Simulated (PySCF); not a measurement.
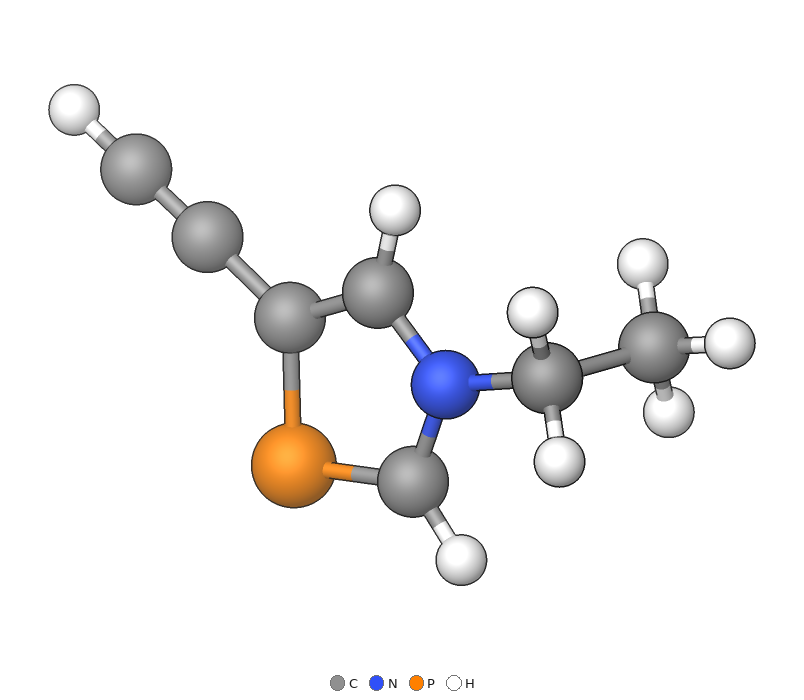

The picture shows a molecular structure as a ball-and-stick model.

The geometry was computed by an optimisation with GFN2-xTB. No frequency run is at hand to confirm it as a minimum.

Describe the molecule.

The molecule is C₇H₈NP. As SMILES it reads `C#Cc1cn(CC)cp1`. Independent rings (smallest set): 1 of 5 members, 1 of them aromatic. Among its groups: alkyne. This geometry has C1 symmetry. Coordination: 2 C linear; 3 C trigonal planar; 1 N trigonal planar; 2 C tetrahedral; 1 P bent.

Timing: the TDDFT wB97X-D/def2-SVPD run behind this (17 atoms in its input) took 44 s of wall time on one thread of Intel Xeon 6975P-C, with a peak memory of 1.1 GiB. The host was shared, so the time is rough.
